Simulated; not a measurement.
**BClH$_{2}$: density, localisation and related maps**

Input

```
crystal:
  periodic: [false, false, false]
  atoms:
    - { symbol: B, position_ang: [-0.286716, 0.0, -0.863407] }
    - { symbol: Cl, position_ang: [1.43835, 0.0, 1.661841] }
    - { symbol: H, position_ang: [1.759155, 0.0, 0.362028] }
    - { symbol: H, position_ang: [-1.374488, 0.0, -0.273461] }
basis:
  gaussian: { orbitals: def2-SVP }
hamiltonian:
  xc: b3lyp
  dispersion: d4
relax:
  f_tol: 0.03
  max_steps: 50
output:
  orbitals: {}
```

Run with:

```sh
dft run input.yaml --threads 1 --pin off --max-ram 2048MiB --backend cpu --events-out ev --progress --plain --runs-dir out
```

The fields are those of the run's last geometry, not of the input's.

These are results of an electronic-structure code, RKS B3LYP-D4/def2-SVP, not measurements.

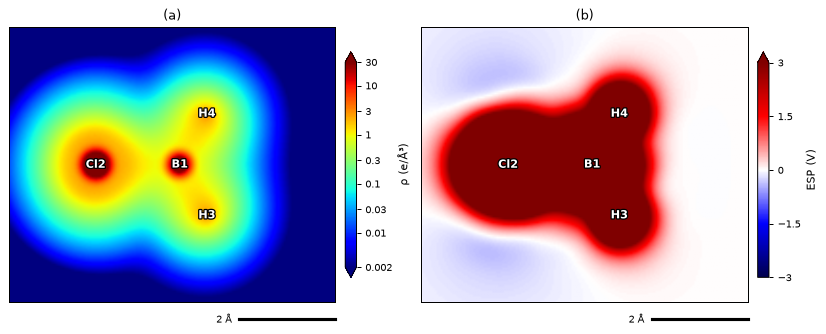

Figure 1. (a) total electron density; (b) molecular electrostatic potential on the molecular plane.

What do the fields say about this system?

Answer. Atoms in the plane: B, Cl and H. B–Cl (1.75 Å): the density is about 1.4 e/Å³ at the midpoint. B–H (1.20 Å): ρ is about 1.2 e/Å³ halfway. In this plane, outside the dense part of the molecule, the potential is most negative (−0.4 V) near Cl2.

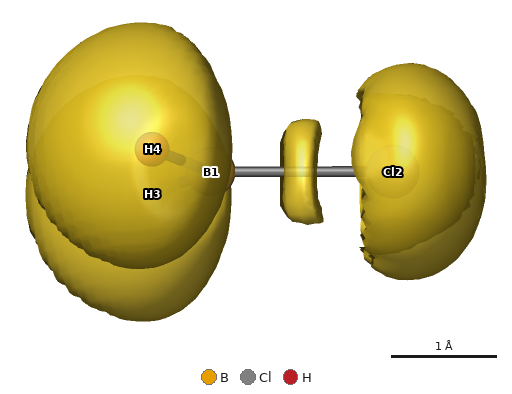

Figure 2. Isosurface of the electron localisation function at 0.85 (yellow), seen from one side. Only the valence region is drawn (cores and ρ < 0.01 e/Å³ removed).

Where are the electrons localised?

Answer. The surface consists of one region between bonded B–Cl atoms (shared pairs), two regions around hydrogen nuclei and one ring or bowl of non-bonding electrons around Cl. Profiles from the grid: B–Cl (1.75 Å): the ELF peaks at about 0.90 between the atoms (a polar covalent bond). B–H (1.20 Å): the ELF climbs to about 1 towards the hydrogen, as it does in any bond to H; an ordinary covalent bond to hydrogen.

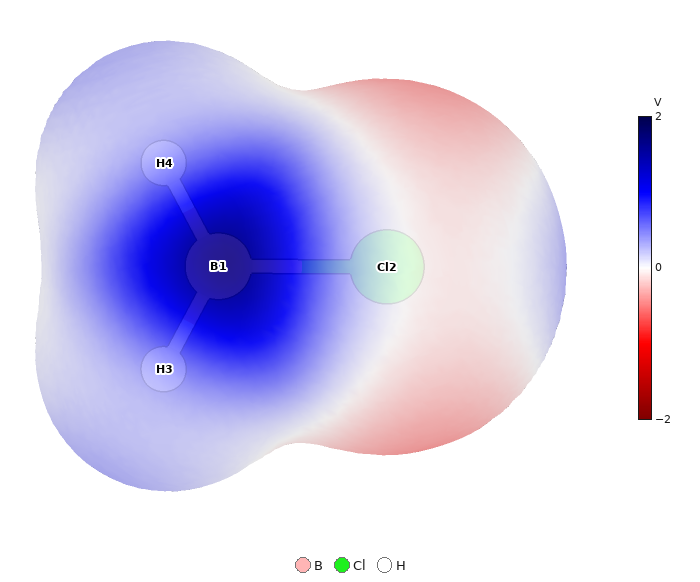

Figure 3. The electrostatic potential painted on the density surface at 0.002 e/bohr³, seen across its widest extent; red is negative and blue positive.

Describe the electrostatic potential map.

Answer. The most negative region (about −0.4 V, or −9 kcal/mol for a unit charge) lies over Cl2, the most positive (about +1.6 V, or +37 kcal/mol for a unit charge) over B1. Cl2 shows a σ-hole: about +0.3 V at the tip opposite its bond, against about −0.2 V on its flanks.

Time and hardware: the B3LYP-D4/def2-SVP relaxation behind this (4 atoms in its input) needed 9.2 s (wall time) on one thread of Arm Neoverse V2, with a peak memory of 0.098 GiB. The host was shared, so the time is rough. The program was a development build.
